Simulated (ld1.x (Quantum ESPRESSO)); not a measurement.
**A PAW potential for lutetium, from input to tests**

Do these settings give a usable potential? It is generated, then checked for transferability, scattering, ghosts and hardness.

Program: ld1.x (Quantum ESPRESSO) 7.5. Reference atom: PBE, scalar-relativistic, spherical and spin-unpolarised. All values are calculated.

**1. The atom and the settings**

The settings as typed:

| Item | Value |
| --- | --- |
| element | lutetium (Lu, Z = 71) |
| type | PAW |
| frozen core | [Kr] 4d10 |
| valence charge | 25 |
| reference configuration | 4f14 5s2 5p6 5d1 6s2 6p0 |
| partial waves | 5s (bound): rcut 1.80, rcutus 2.15 bohr; 6s (bound): rcut 1.80, rcutus 2.15 bohr; 5p (bound): rcut 1.85, rcutus 2.20 bohr; 6p (bound, empty): rcut 1.85, rcutus 2.20 bohr; 5d (bound): rcut 2.20, rcutus 2.75 bohr; 5d channel at 2.6 Ry: rcut 2.20, rcutus 2.75 bohr; 4f (bound): rcut 0.85, rcutus 1.20 bohr; 4f channel at -0.25 Ry: rcut 0.85, rcutus 1.20 bohr |
| local potential | all-electron potential smoothed inside 2.50 bohr (lloc = -1) |
| core correction | Bessel-smoothed model core inside 0.95 bohr |
| augmentation charge | PSQ, inside the norm-conserving radii |

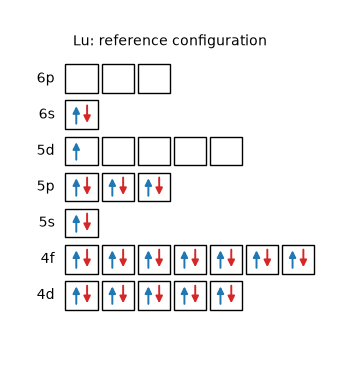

The outer shells as boxes. The arrows follow Hund's rule for the drawing; the calculation itself is spin-unpolarised.

**2. Generation**

Lu.in

```
 &input
   title='Lu', zed=71., rel=1, dft='PBE', iswitch=3,
   config='[Xe] 4f14 5d1 6s2 6p0',
   nld=4, rlderiv=3.00, eminld=-6.0, emaxld=5.0, deld=0.02
 /
 &inputp
   pseudotype=3, lpaw=.true., tm=.true., lloc=-1, rcloc=2.50,
   nlcc=.true., new_core_ps=.true., rcore=0.95,
   which_augfun='PSQ', rmatch_augfun_nc=.true.,
   file_pseudopw='Lu.UPF', file_wfcaegen='ae.wfc', file_wfcncgen='nc.wfc', file_beta='beta', file_chi='chi', file_wfcusgen='us.wfc'
 /
8
5S  1  0   2.00   0.00  1.80  2.15  0.0
6S  2  0   2.00   0.00  1.80  2.15  0.0
5P  2  1   6.00   0.00  1.85  2.20  0.0
6P  3  1   0.00   0.00  1.85  2.20  0.0
5D  3  2   1.00   0.00  2.20  2.75  0.0
5D  3  2   0.00   2.60  2.20  2.75  0.0
4F  4  3  14.00   0.00  0.85  1.20  0.0
4F  4  3   0.00  -0.25  0.85  1.20  0.0
 &test
   configts(1)='4f14 5s2 5p6 5d1 6s2 6p0'
 /
```

Run with:

```sh
$ ld1.x < Lu.in > Lu.out
```

Output in Lu.out (without the banner and most projector matrices):

```text
     Program LD1 v.7.5
     --------------------------- All-electron run ----------------------------

     Lu
     scalar relativistic calculation

     atomic number is 71.00
     dft =PBE   lsd =0 sic =0 latt =0  beta=0.20 tr2=1.0E-14
     Exchange-correlation= PBE
                           (   1   4   3   4   0   0   0)
     mesh =1271 r(mesh) = 100.71756 a.u. xmin = -7.00 dx = 0.01250
     1 Ry =  13.60569312 eV, c = 137.03599908

     n l     nl                  e(Ry)          e(Ha)          e(eV)
     1 0     1S 1( 2.00)     -4648.5360     -2324.2680    -63246.5547
     2 0     2S 1( 2.00)      -791.2845      -395.6422    -10765.9736
     2 1     2P 1( 6.00)      -696.0548      -348.0274     -9470.3078
     3 0     3S 1( 2.00)      -179.3236       -89.6618     -2439.8215
     3 1     3P 1( 6.00)      -150.7516       -75.3758     -2051.0794
     4 0     4S 1( 2.00)       -35.6988       -17.8494      -485.7065
     4 1     4P 1( 6.00)       -26.3256       -13.1628      -358.1779
     3 2     3D 1(10.00)      -116.4756       -58.2378     -1584.7315
     5 0     5S 1( 2.00)        -4.4877        -2.2439       -61.0585
     5 1     5P 1( 6.00)        -2.3270        -1.1635       -31.6611
     4 2     4D 1(10.00)       -14.1055        -7.0527      -191.9148
     4 3     4F 1(14.00)        -0.7073        -0.3537        -9.6238
     5 2     5D 1( 1.00)        -0.1286        -0.0643        -1.7493
     6 0     6S 1( 2.00)        -0.3424        -0.1712        -4.6591
     6 1     6P 1( 0.00)        -0.0988        -0.0494        -1.3448

     final scf error:  8.3E-15 reached in  37 iterations

     Etot =  -29126.697660 Ry,  -14563.348830 Ha, -396288.910042 eV

     Ekin =   31830.985536 Ry,   15915.492768 Ha,  433082.621009 eV
     Encl =  -71781.075823 Ry,  -35890.537911 Ha, -976631.289685 eV
     Eh   =   11423.681959 Ry,    5711.840979 Ha,  155427.111063 eV
     Exc  =    -600.289331 Ry,    -300.144666 Ha,   -8167.352428 eV

     normalization and overlap integrals

     s(1S/1S) =  1.000000  <r> =   0.0193  <r2> =    0.0005  r(max) =   0.0121
     s(2S/2S) =  1.000000  <r> =   0.0818  <r2> =    0.0079  r(max) =   0.0689
     s(2P/2P) =  1.000000  <r> =   0.0729  <r2> =    0.0065  r(max) =   0.0564
     s(3S/3S) =  1.000000  <r> =   0.2126  <r2> =    0.0517  r(max) =   0.1969
     s(3P/3P) =  1.000000  <r> =   0.2123  <r2> =    0.0523  r(max) =   0.1920
     s(4S/4S) =  1.000000  <r> =   0.4779  <r2> =    0.2579  r(max) =   0.4437
     s(4P/4P) =  1.000000  <r> =   0.5078  <r2> =    0.2935  r(max) =   0.4664
     s(3D/3D) =  1.000000  <r> =   0.1925  <r2> =    0.0434  r(max) =   0.1572
     s(5S/5S) =  1.000000  <r> =   1.1711  <r2> =    1.5453  r(max) =   1.0380
     s(5P/5P) =  1.000000  <r> =   1.3946  <r2> =    2.2180  r(max) =   1.1910
     s(4D/4D) =  1.000000  <r> =   0.5475  <r2> =    0.3481  r(max) =   0.4782
     s(4F/4F) =  1.000000  <r> =   0.7246  <r2> =    0.7011  r(max) =   0.4664
     s(5D/5D) =  1.000000  <r> =   2.9304  <r2> =   11.0633  r(max) =   1.8447
     s(6S/6S) =  1.000000  <r> =   3.6444  <r2> =   15.1664  r(max) =   3.0797
     s(6P/6P) =  1.000000  <r> =   5.3952  <r2> =   33.9240  r(max) =   4.2623

     ------------------------ End of All-electron run ------------------------

     --------------------- Generating PAW atomic setup --------------------

      Generating local potential from pseudized AE potential:
      Matching radius rcloc =   2.5000

      Local pseudo, rcloc= 2.490 Estimated cut-off energy=     3.99 Ry

      Computing core charge for nlcc:

       r > 0.95 : true rho core
      Core charge pseudized with two Bessel functions
      Integrated core pseudo-charge :  14.24
      Wfc-us  5S rcutus= 2.143  Estimated cut-off energy=    12.38 Ry
      Wfc-us  6S rcutus= 2.143  Estimated cut-off energy=    25.23 Ry
      Wfc-us  5P rcutus= 2.197  Estimated cut-off energy=    17.63 Ry
      Wfc-us  6P rcutus= 2.197  Estimated cut-off energy=    32.49 Ry
      Wfc-us  5D rcutus= 2.752  Estimated cut-off energy=    15.00 Ry
      Wfc-us  5D rcutus= 2.752  Estimated cut-off energy=    13.77 Ry
      Wfc-us  4F rcutus= 1.206  Estimated cut-off energy=   109.72 Ry
      Wfc-us  4F rcutus= 1.206  Estimated cut-off energy=   117.05 Ry

     Required augmentation: PSQ   radius:    2.750000

     Q pseudized with Bessel functions
     Expected ecutrho=     747.7276 due to l1=  3   l2=  3

     Estimated PAW energy =-1079.837295 Ryd

     The PAW screened D coefficients
    -0.52829     1.16731     0.00000     0.00000     0.00000     0.00000
     0.00000     0.00000
     1.16731     0.46405     0.00000     0.00000     0.00000     0.00000
     0.00000     0.00000
     0.00000     0.00000    -1.35058    -0.10863     0.00000     0.00000
     0.00000     0.00000
     0.00000     0.00000    -0.10863    -0.15585     0.00000     0.00000
     0.00000     0.00000
     0.00000     0.00000     0.00000     0.00000    -0.18925    -0.01513
     0.00000     0.00000
     0.00000     0.00000     0.00000     0.00000    -0.01513     0.37697
     0.00000     0.00000
     0.00000     0.00000     0.00000     0.00000     0.00000     0.00000
    -5.86586    -2.93920
     0.00000     0.00000     0.00000     0.00000     0.00000     0.00000
    -2.93920    -1.48712

     The PAW descreened D coefficients (US)
    -1.38675    -0.17006     0.00000     0.00000     0.00000     0.00000
     0.00000     0.00000
    -0.17006    -1.45250     0.00000     0.00000     0.00000     0.00000
     0.00000     0.00000
     0.00000     0.00000    -2.25909    -0.62515     0.00000     0.00000
     0.00000     0.00000
     0.00000     0.00000    -0.62515    -0.85498     0.00000     0.00000
     0.00000     0.00000
     0.00000     0.00000     0.00000     0.00000    -0.23255     0.65356
     0.00000     0.00000
     0.00000     0.00000     0.00000     0.00000     0.65356     1.92573
     0.00000     0.00000
     0.00000     0.00000     0.00000     0.00000     0.00000     0.00000
    -1.99098    -0.78750
     0.00000     0.00000     0.00000     0.00000     0.00000     0.00000
    -0.78750    -0.29295

     ------------------- End of pseudopotential generation -------------------

     [... the all-electron block is printed once more ...]


     Computing logarithmic derivative in   2.98497
     Computing logarithmic derivative in   2.98497
     Computing the partial wave expansion
     R is outside the sphere for l=    0 j= 0.00
     R is outside the sphere for l=    0 j= 0.00
     R is outside the sphere for l=    1 j= 0.00
     R is outside the sphere for l=    1 j= 0.00
     R is outside the sphere for l=    2 j= 0.00
     R is outside the sphere for l=    2 j= 0.00
     R is outside the sphere for l=    3 j= 0.00
     R is outside the sphere for l=    3 j= 0.00

     ---------------------- Testing the pseudopotential ----------------------

     Lu
     scalar relativistic calculation

     atomic number is 71.00   valence charge is 25.00
     dft = SLA  PW   PBX  PBC   lsd =0 sic =0 latt =0  beta=0.20 tr2=1.0E-14
     mesh =1271 r(mesh) = 100.71756 xmin = -7.00 dx = 0.01250

     n l     nl             e AE (Ry)        e PS (Ry)    De AE-PS (Ry)
     4 3     4F   1(14.00)       -0.70733       -0.70730       -0.00004
     1 0     5S   1( 2.00)       -4.48772       -4.48769       -0.00003
     2 1     5P   1( 6.00)       -2.32704       -2.32702       -0.00002
     3 2     5D   1( 1.00)       -0.12857       -0.12856       -0.00001
     2 0     6S   1( 2.00)       -0.34244       -0.34243       -0.00000
     3 1     6P   1( 0.00)       -0.09884       -0.09884       -0.00000

     eps = 7.6E-15  iter =  6

     Etot =  -29126.697660 Ry,  -14563.348830 Ha, -396288.910042 eV
     Etotps = -1079.837298 Ry,    -539.918649 Ha,  -14691.934896 eV

     Ekin =     984.115573 Ry,     492.057787 Ha,   13389.574490 eV
     Encl =   -1992.730050 Ry,    -996.365025 Ha,  -27112.473541 eV
     Ehrt =     529.066563 Ry,     264.533282 Ha,    7198.317302 eV
     Ecxc =    -600.289384 Ry,    -300.144692 Ha,   -8167.353148 eV
     (Ecc =     -43.392190 Ry,     -21.696095 Ha,    -590.380825 eV)

     ---------------------- End of pseudopotential test ----------------------
```

It took 3.6 s on 1 thread of Neoverse-V1, shared host. (Generation and the later configuration tests together.)

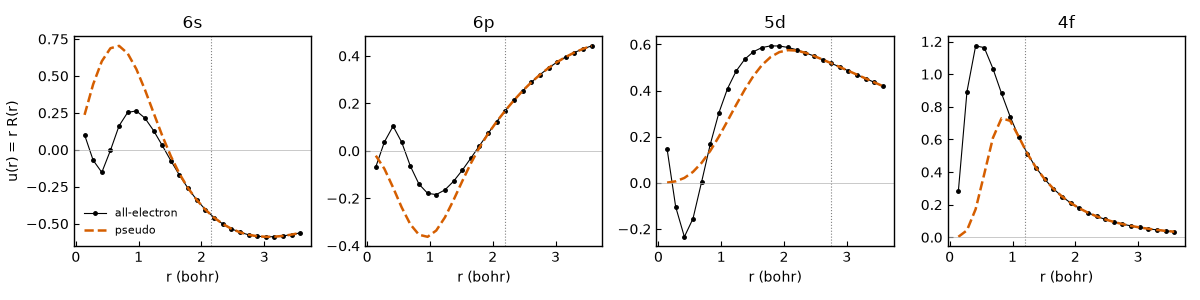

All-electron and pseudo partial waves (6s, 6p, 5d, 4f), with the matching radii dotted. The curves join 26 sampled radii, too few to resolve the innermost nodes.

[end of part 1 of 2]
